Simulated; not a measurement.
## Geometry relaxation of C$_{3}$H$_{6}$S$_{3}$

System: C$_{3}$H$_{6}$S$_{3}$ (1,3,5-trithiane), SMILES C1SCSCS1.
Method: HF/3-21G, RHF.

The geometry comes from this level: PBE0-D4/def2-TZVP. Figures and captions count atoms from 1; the log counts them from 0 in places.

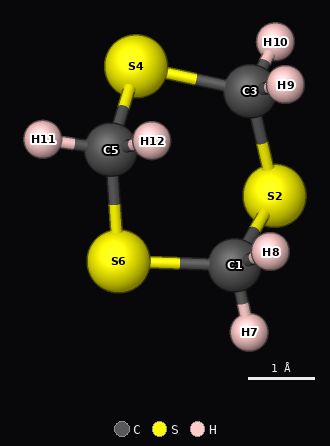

*The structure as given in the input (ball-and-stick view, seen at a tilt; atoms are numbered from 1 in the order of the input).*

Bond lengths as drawn: C–H 1.09 Å and C–S 1.80 Å.

### The input
```yaml
crystal:
  periodic: [false, false, false]
  atoms:
    - {symbol: C, position_ang: [-1.362140, -0.696780, 0.380560]}
    - {symbol: S, position_ang: [-0.934790, -0.946510, -1.349450]}
    - {symbol: C, position_ang: [0.801340, -0.480180, -1.270060]}
    - {symbol: S, position_ang: [1.146280, 1.238160, -0.862370]}
    - {symbol: C, position_ang: [0.496640, 1.254550, 0.815590]}
    - {symbol: S, position_ang: [-1.275890, 0.995650, 0.985620]}
    - {symbol: H, position_ang: [-2.401310, -1.008780, 0.488250]}
    - {symbol: H, position_ang: [-0.746540, -1.345630, 1.010120]}
    - {symbol: H, position_ang: [1.328610, -1.137870, -0.573110]}
    - {symbol: H, position_ang: [1.210010, -0.647210, -2.267000]}
    - {symbol: H, position_ang: [0.701390, 2.248450, 1.214380]}
    - {symbol: H, position_ang: [1.036410, 0.526140, 1.427480]}
basis:
  gaussian:
    orbitals: 3-21G.json
hamiltonian:
  xc: hf
relax:
  f_tol: 0.002
output: {orbitals: {seedname: orbitals}}
```

Launched with:
```bash
dft run in.yaml --threads 1 --pin off --max-ram 3480MiB --events-out events.jsonl --progress --plain --runs-dir runs
```

### Log
```
The last accepted step is kept in runs//last_step.txt (removed where the run ends without a failure and the disk answers)
Functional definition: HF
  name "HF"
  exchange = exact_x
  correlation = 0
1014 factors; integrals over basis functions are off by at most 4.8e-4 eV
mean field evaluation 1: about -35457.4572 eV, gradient 2.1e1 eV
mean field evaluation 2: about -35457.4553 eV, gradient 2.1e1 eV
mean field evaluation 4: about -35459.0456 eV, gradient 2.4e0 eV
mean field evaluation 8: about -35459.0712 eV, gradient 1.5e-2 eV
mean field -35459.07124144 eV, -1303.0968331011 hartree, gradient 7.6e-5 eV, S^2 0.000000; 0 other end points of the search recorded, 0 dependent functions left out
the calculation of the forces begins
reference -35459.07124144 eV, -1303.0968331011 hartree; 36, 36 occupied and 42, 42 virtual orbitals, 1014 factors
relax step   1: F+E_penalty+E_count = -35459.07124144 eV  Δ(F+E_penalty+E_count) = +0.000e0 eV  max|allowed force component| = 1.760e0 eV/Å  Δτ_max = 0.0000 Å  (30 SCF iters, accepted)
these checks for a lower state are left out or cut short: starts, cluster_reference, orbital_swaps, neighbouring_geometries, increment
1014 factors; integrals over basis functions are off by at most 5.0e-4 eV
mean field evaluation 16: about -35459.3560 eV, gradient 2.5e-5 eV
mean field -35459.35596548 eV, -1303.1072965166 hartree, gradient 2.5e-5 eV, S^2 0.000000; 0 other end points of the search recorded, 0 dependent functions left out
the calculation of the forces begins
reference -35459.35596548 eV, -1303.1072965166 hartree; 36, 36 occupied and 42, 42 virtual orbitals, 1014 factors
relax step   2: F+E_penalty+E_count = -35459.35596548 eV  Δ(F+E_penalty+E_count) = -2.847e-1 eV  max|allowed force component| = 8.826e-1 eV/Å  Δτ_max = 0.0586 Å  (24 SCF iters, accepted)
these checks for a lower state are left out or cut short: starts, cluster_reference, orbital_swaps, neighbouring_geometries, increment
1014 factors; integrals over basis functions are off by at most 5.1e-4 eV
mean field -35459.41133293 eV, -1303.1093312328 hartree, gradient 2.6e-5 eV, S^2 0.000000; 0 other end points of the search recorded, 0 dependent functions left out
the calculation of the forces begins
reference -35459.41133293 eV, -1303.1093312328 hartree; 36, 36 occupied and 42, 42 virtual orbitals, 1014 factors
relax step   3: F+E_penalty+E_count = -35459.41133293 eV  Δ(F+E_penalty+E_count) = -5.537e-2 eV  max|allowed force component| = 4.564e-1 eV/Å  Δτ_max = 0.1153 Å  (31 SCF iters, accepted)
these checks for a lower state are left out or cut short: starts, cluster_reference, orbital_swaps, neighbouring_geometries, increment
1014 factors; integrals over basis functions are off by at most 5.1e-4 eV
mean field evaluation 32: about -35459.4442 eV, gradient 2.0e-5 eV
mean field -35459.44417799 eV, -1303.1105382665 hartree, gradient 2.0e-5 eV, S^2 0.000000; 0 other end points of the search recorded, 0 dependent functions left out
the calculation of the forces begins
reference -35459.44417799 eV, -1303.1105382665 hartree; 36, 36 occupied and 42, 42 virtual orbitals, 1014 factors
relax step   4: F+E_penalty+E_count = -35459.44417799 eV  Δ(F+E_penalty+E_count) = -3.285e-2 eV  max|allowed force component| = 1.434e-1 eV/Å  Δτ_max = 0.0969 Å  (24 SCF iters, accepted)
these checks for a lower state are left out or cut short: starts, cluster_reference, orbital_swaps, neighbouring_geometries, increment
1014 factors; integrals over basis functions are off by at most 5.1e-4 eV
mean field -35459.44646536 eV, -1303.1106223257 hartree, gradient 2.5e-5 eV, S^2 0.000000; 0 other end points of the search recorded, 0 dependent functions left out
the calculation of the forces begins
reference -35459.44646536 eV, -1303.1106223257 hartree; 36, 36 occupied and 42, 42 virtual orbitals, 1014 factors
relax step   5: F+E_penalty+E_count = -35459.44646536 eV  Δ(F+E_penalty+E_count) = -2.287e-3 eV  max|allowed force component| = 4.728e-2 eV/Å  Δτ_max = 0.0131 Å  (25 SCF iters, accepted)
these checks for a lower state are left out or cut short: starts, cluster_reference, orbital_swaps, neighbouring_geometries, increment
1014 factors; integrals over basis functions are off by at most 5.1e-4 eV
mean field -35459.44669768 eV, -1303.1106308635 hartree, gradient 2.6e-5 eV, S^2 0.000000; 0 other end points of the search recorded, 0 dependent functions left out
the calculation of the forces begins
reference -35459.44669768 eV, -1303.1106308635 hartree; 36, 36 occupied and 42, 42 virtual orbitals, 1014 factors
relax step   6: F+E_penalty+E_count = -35459.44669768 eV  Δ(F+E_penalty+E_count) = -2.323e-4 eV  max|allowed force component| = 6.681e-3 eV/Å  Δτ_max = 0.0033 Å  (26 SCF iters, accepted)
these checks for a lower state are left out or cut short: starts, cluster_reference, orbital_swaps, neighbouring_geometries, increment
1014 factors; integrals over basis functions are off by at most 5.1e-4 eV
mean field -35459.44670606 eV, -1303.1106311714 hartree, gradient 2.6e-5 eV, S^2 0.000000; 0 other end points of the search recorded, 0 dependent functions left out
the calculation of the forces begins
reference -35459.44670606 eV, -1303.1106311714 hartree; 36, 36 occupied and 42, 42 virtual orbitals, 1014 factors
relax step   7: F+E_penalty+E_count = -35459.44670606 eV  Δ(F+E_penalty+E_count) = -8.377e-6 eV  max|allowed force component| = 4.519e-4 eV/Å  Δτ_max = 0.0008 Å  (26 SCF iters, accepted)
1014 factors; integrals over basis functions are off by at most 5.1e-4 eV
mean field evaluation 64: about -35459.4467 eV, gradient 1.1e-5 eV
```

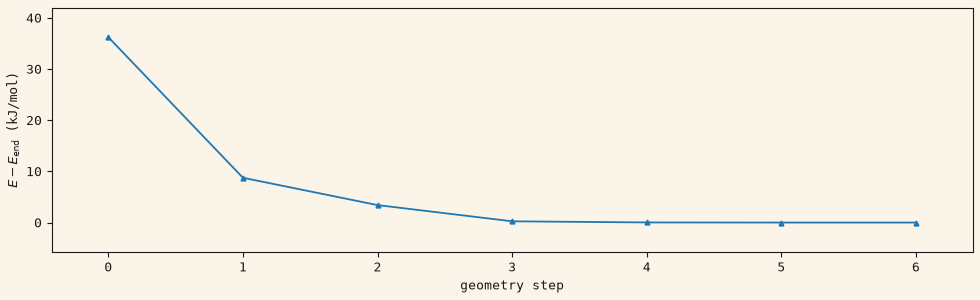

*Progress of the relaxation, step by step (the first geometry is step 0 here and step 1 in the log).*

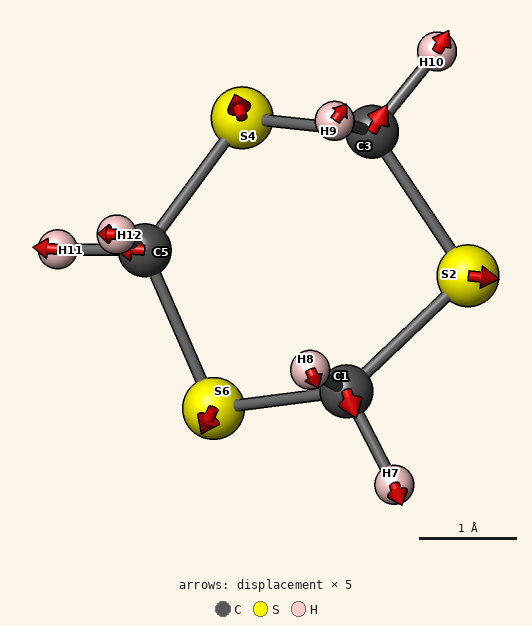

*The starting structure with the displacements as red arrows, magnified 5 times (ball-and-stick view, seen at a tilt). The two geometries are laid on each other by the best rigid fit.*

Over 6 geometry steps the energy falls by 36.2 kJ/mol. Largest force component: 1.8 eV/Å at the start, 0.00045 eV/Å at the end. The largest moves after the best rigid fit, 0.069 Å, are those of C1, C3 and C5. By element the largest moves are C 0.069 Å, S 0.067 Å, H 0.054 Å. Distances before and after: C1–S2 1.799 → 1.874 Å, C1–H7 1.090 → 1.076 Å. (Atoms are counted from 1 in the order of the input.)

```
mean field -35459.44670606 eV, -1303.1106311714 hartree, gradient 2.6e-5 eV, S^2 0.000000; 1 other end points of the search recorded, 0 dependent functions left out
the calculation of the forces begins
reference -35459.44670606 eV, -1303.1106311714 hartree; 36, 36 occupied and 42, 42 virtual orbitals, 1014 factors
Total energy: -35459.44670606 eV, -1303.1106311714 hartree
Atom 0 at    -1.411800    -0.737444     0.407120 Å, force    -0.000002    -0.000425     0.000353 eV/Å
Atom 1 at    -0.968164    -0.979243    -1.397484 Å, force     0.000256    -0.000152     0.000313 eV/Å
Atom 2 at     0.844630    -0.511530    -1.314415 Å, force     0.000392    -0.000387     0.000050 eV/Å
Atom 3 at     1.186127     1.282324    -0.893291 Å, force     0.000098    -0.000317     0.000277 eV/Å
Atom 4 at     0.526848     1.297740     0.860844 Å, force     0.000335    -0.000075     0.000432 eV/Å
Atom 5 at    -1.321294     1.031280     1.019738 Å, force     0.000285    -0.000301     0.000137 eV/Å
Atom 6 at    -2.439723    -1.040456     0.508981 Å, force    -0.000076     0.000126    -0.000115 eV/Å
Atom 7 at    -0.785691    -1.364525     1.020162 Å, force    -0.000329     0.000452    -0.000422 eV/Å
Atom 8 at     1.350638    -1.150635    -0.609743 Å, force    -0.000378     0.000446    -0.000384 eV/Å
Atom 9 at     1.243711    -0.671669    -2.301284 Å, force    -0.000108     0.000124    -0.000089 eV/Å
Atom 10 at     0.724958     2.281815     1.249647 Å, force    -0.000102     0.000102    -0.000120 eV/Å
Atom 11 at     1.049770     0.562334     1.449735 Å, force    -0.000373     0.000408    -0.000433 eV/Å
Dipole moment:     0.314448    -0.380291     0.362244 e Å
```

### Trajectory as extended XYZ (Å, eV, eV/Å), 7 frames, from step=1 to step=7
```
12
Properties=species:S:1:pos:R:3:forces:R:3 step=1 energy=-35459.07124
C    -1.3621   -0.6968    0.3806   -0.7933  -1.6690   1.2716
S    -0.9348   -0.9465   -1.3495   -1.1419  -0.6951  -1.5878
C     0.8013   -0.4802   -1.2701    1.6318  -1.4258  -0.5785
S     1.1463    1.2382   -0.8624    0.9385   1.4884  -1.1012
C     0.4966    1.2546    0.8156    1.2912   0.5190   1.7601
S    -1.2759    0.9957    0.9856   -1.4834   1.2461   0.7463
H    -2.4013   -1.0088    0.4883    0.4534   0.0706   0.0076
H    -0.7465   -1.3456    1.0101   -0.3086   0.2658  -0.2659
H     1.3286   -1.1379   -0.5731   -0.2092   0.2757  -0.3417
H     1.2100   -0.6472   -2.2670   -0.1176   0.0133   0.4431
H     0.7014    2.2485    1.2144   -0.0373  -0.4442  -0.1071
H     1.0364    0.5261    1.4275   -0.2236   0.3553  -0.2465
12
Properties=species:S:1:pos:R:3:forces:R:3 step=2 energy=-35459.35597
C    -1.3995   -0.7181    0.3928   -0.1314  -0.8575   0.6937
S    -0.9456   -0.9794   -1.3680   -0.5879  -0.2128  -0.7984
C     0.8253   -0.4953   -1.3047    0.8063  -0.7634  -0.0217
S     1.1815    1.2536   -0.8701    0.3378   0.7590  -0.5821
C     0.5120    1.2886    0.8402    0.6747  -0.0115   0.8826
S    -1.2943    1.0058    1.0188   -0.7400   0.6512   0.2402
H    -2.4294   -1.0269    0.4992    0.0716   0.1183  -0.0879
H    -0.8003   -1.3669    1.0200   -0.0193   0.1195  -0.1022
H     1.3545   -1.1512   -0.6240   -0.1081   0.1106  -0.0345
H     1.2300   -0.6605   -2.2927   -0.1174   0.0993   0.0563
H     0.7146    2.2737    1.2350   -0.0908  -0.0523  -0.1259
H     1.0511    0.5766    1.4533   -0.0956   0.0395  -0.1201
12
Properties=species:S:1:pos:R:3:forces:R:3 step=3 energy=-35459.41133
C    -1.3798   -0.7183    0.3959   -0.4529   0.0018  -0.0676
S    -0.9878   -0.9403   -1.4181    0.0922  -0.1318   0.1036
C     0.8233   -0.4978   -1.2849    0.0510   0.0522  -0.4521
S     1.1512    1.3053   -0.9175    0.1125  -0.1105   0.1084
C     0.5130    1.2687    0.8389   -0.0200   0.4564   0.0337
S    -1.3384    1.0560    0.9820    0.0889  -0.1129   0.1263
H    -2.3869   -1.0652    0.5373   -0.0614  -0.0547   0.0365
H    -0.7047   -1.3112    0.9877    0.0310  -0.0365   0.0349
H     1.2920   -1.1113   -0.5357    0.0301  -0.0366   0.0356
H     1.2605   -0.7001   -2.2455    0.0576  -0.0428  -0.0543
H     0.7468    2.2245    1.2707    0.0408   0.0527   0.0604
H     1.0108    0.4897    1.3892    0.0302  -0.0374   0.0347
12
Properties=species:S:1:pos:R:3:forces:R:3 step=4 energy=-35459.44418
C    -1.4168   -0.7384    0.4072    0.1427   0.0011   0.0200
S    -0.9698   -0.9744   -1.3989   -0.0343  -0.0573  -0.0525
C     0.8461   -0.5118   -1.3193   -0.0175  -0.0150   0.1422
S     1.1816    1.2841   -0.8954    0.0646   0.0465  -0.0293
C     0.5274    1.3026    0.8622    0.0050  -0.1434  -0.0123
S    -1.3224    1.0334    1.0150   -0.0505   0.0350   0.0586
H    -2.4429   -1.0494    0.5160    0.0406   0.0464  -0.0326
H    -0.7820   -1.3612    1.0180   -0.0409   0.0176  -0.0206
H     1.3472   -1.1481   -0.6064   -0.0114   0.0205  -0.0430
H     1.2523   -0.6794   -2.3033   -0.0475   0.0376   0.0346
H     0.7319    2.2835    1.2590   -0.0351  -0.0331  -0.0504
H     1.0473    0.5591    1.4461   -0.0156   0.0441  -0.0147
12
Properties=species:S:1:pos:R:3:forces:R:3 step=5 energy=-35459.44647
C    -1.4117   -0.7367    0.4065   -0.0221  -0.0448   0.0340
S    -0.9678   -0.9818   -1.3974    0.0079   0.0304   0.0144
C     0.8440   -0.5109   -1.3144    0.0439  -0.0382  -0.0163
S     1.1886    1.2820   -0.8927   -0.0321  -0.0117   0.0050
C     0.5263    1.2977    0.8601    0.0346   0.0147   0.0473
S    -1.3213    1.0307    1.0223    0.0145  -0.0070  -0.0305
H    -2.4401   -1.0394    0.5080    0.0072   0.0067  -0.0045
H    -0.7880   -1.3660    1.0211   -0.0045   0.0220  -0.0190
H     1.3523   -1.1518   -0.6119   -0.0198   0.0205  -0.0073
H     1.2428   -0.6707   -2.3018   -0.0070   0.0053   0.0063
H     0.7241    2.2824    1.2486   -0.0050  -0.0061  -0.0074
H     1.0509    0.5644    1.4515   -0.0176   0.0082  -0.0220
12
Properties=species:S:1:pos:R:3:forces:R:3 step=6 energy=-35459.44670
C    -1.4118   -0.7372    0.4069   -0.0009  -0.0065   0.0053
S    -0.9684   -0.9791   -1.3977    0.0011   0.0013   0.0016
C     0.8444   -0.5113   -1.3144    0.0061  -0.0058   0.0000
S     1.1860    1.2826   -0.8935   -0.0015  -0.0015   0.0010
C     0.5266    1.2977    0.8606    0.0051  -0.0002   0.0067
S    -1.3215    1.0315    1.0196    0.0016  -0.0012  -0.0013
H    -2.4394   -1.0410    0.5095   -0.0011   0.0035  -0.0030
H    -0.7855   -1.3642    1.0200    0.0014   0.0034  -0.0026
H     1.3504   -1.1504   -0.6096   -0.0033   0.0029   0.0010
H     1.2442   -0.6722   -2.3009   -0.0031   0.0033  -0.0015
H     0.7254    2.2814    1.2502   -0.0028   0.0017  -0.0034
H     1.0496    0.5622    1.4494   -0.0027  -0.0008  -0.0036
12
Properties=species:S:1:pos:R:3:forces:R:3 step=7 energy=-35459.44671
C    -1.4118   -0.7374    0.4071    0.0000  -0.0004   0.0004
S    -0.9682   -0.9792   -1.3975    0.0003  -0.0002   0.0003
C     0.8446   -0.5115   -1.3144    0.0004  -0.0004   0.0001
S     1.1861    1.2823   -0.8933    0.0001  -0.0003   0.0003
C     0.5268    1.2977    0.8608    0.0003  -0.0001   0.0004
S    -1.3213    1.0313    1.0197    0.0003  -0.0003   0.0001
H    -2.4397   -1.0405    0.5090   -0.0001   0.0001  -0.0001
H    -0.7857   -1.3645    1.0202   -0.0003   0.0005  -0.0004
H     1.3506   -1.1506   -0.6097   -0.0004   0.0004  -0.0004
H     1.2437   -0.6717   -2.3013   -0.0001   0.0001  -0.0001
H     0.7250    2.2818    1.2496   -0.0001   0.0001  -0.0001
H     1.0498    0.5623    1.4497   -0.0004   0.0004  -0.0004
```

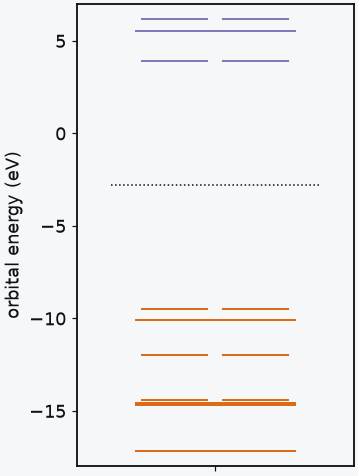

*Orbital energies near the frontier; the dotted line parts filled from empty levels, and levels within 0.02 eV of each other stand side by side.*

Highest filled −9.48 eV, lowest empty 3.93 eV, 13.41 eV apart.

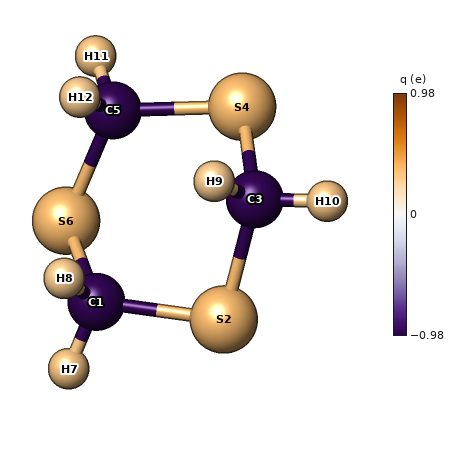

*Mulliken charges, as the colour of each atom (ball-and-stick view, seen at a tilt; atoms are numbered from 1 in the order of the input; Mulliken charges depend strongly on the basis).*

By element: C −0.94, S +0.36 and H +0.28 to +0.30 e.

### Results in brief

```tsv
quantity	value
outcome	converged
total energy	−1303.110631 hartree
basis functions	78
largest force	0.001 eV/Å
SCF solution under orbital rotations	stable
HOMO	−9.48 eV
LUMO	3.93 eV
dipole moment	2.94 D
hardware	1 thread of Arm Neoverse V2, 24 GiB of memory available, shared host
wall time	14 s
peak memory	0.18 GiB
```
